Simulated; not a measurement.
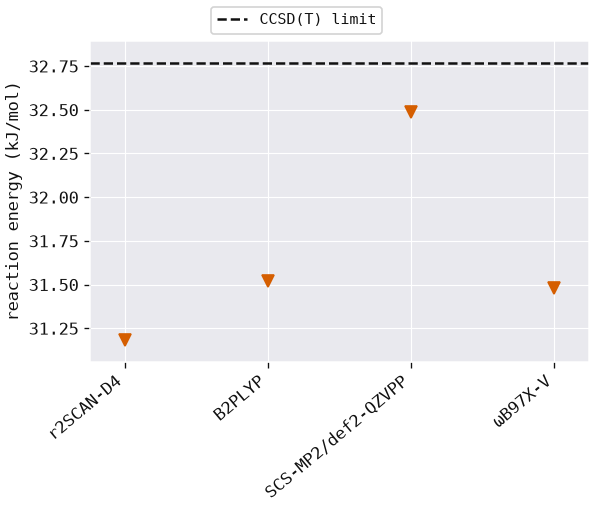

Electronic reaction energy of ZnHSCl ([SH][Zn][Cl]) + C₃H₉BS (CC(C)BS) → ZnH₂S₂ ([SH][Zn][SH]) + C₃H₈BCl (CC(C)BCl) (SMILES in brackets) at several levels (functionals in def2-TZVPP unless a basis is named), isolated molecules at PBE0-D4 triple-zeta geometries, minima by their frequencies, no zero-point or thermal terms. The line is frozen-core CCSD(T) at the basis limit (MP2 extrapolated from triple and quadruple zeta, plus CCSD(T) less MP2 in a smaller set). Choice of cores on heavy atoms: Zn/Cu 3s3p. B2PLYP holds a correlation term that converges slowly with the basis, so part of the distance to the limit is basis error. No dispersion term is added to B2PLYP. The distance of SCS-MP2/def2-QZVPP to the limit includes basis error.

Q: What do zero-point energy and temperature add?

A: Zero-point change −3.5 kJ/mol; at 298.15 K and 1 bar the CCSD(T) limit plus thermal terms gives an enthalpy of reaction of 30.4 and a free energy of 29.0 kJ/mol (harmonic PBE0-D4 modes, ideal gas).

Q: Give the values.

A:
```csv
level,kJ/mol,less CCSD(T) limit
r2SCAN-D4,31.2,−1.6
B2PLYP,31.5,−1.2
SCS-MP2/def2-QZVPP,32.5,−0.3
ωB97X-V,31.5,−1.3
CCSD(T) limit,32.8,0.0
```

Known limits of this run: no scalar relativity up to krypton; one conformer of each flexible molecule.
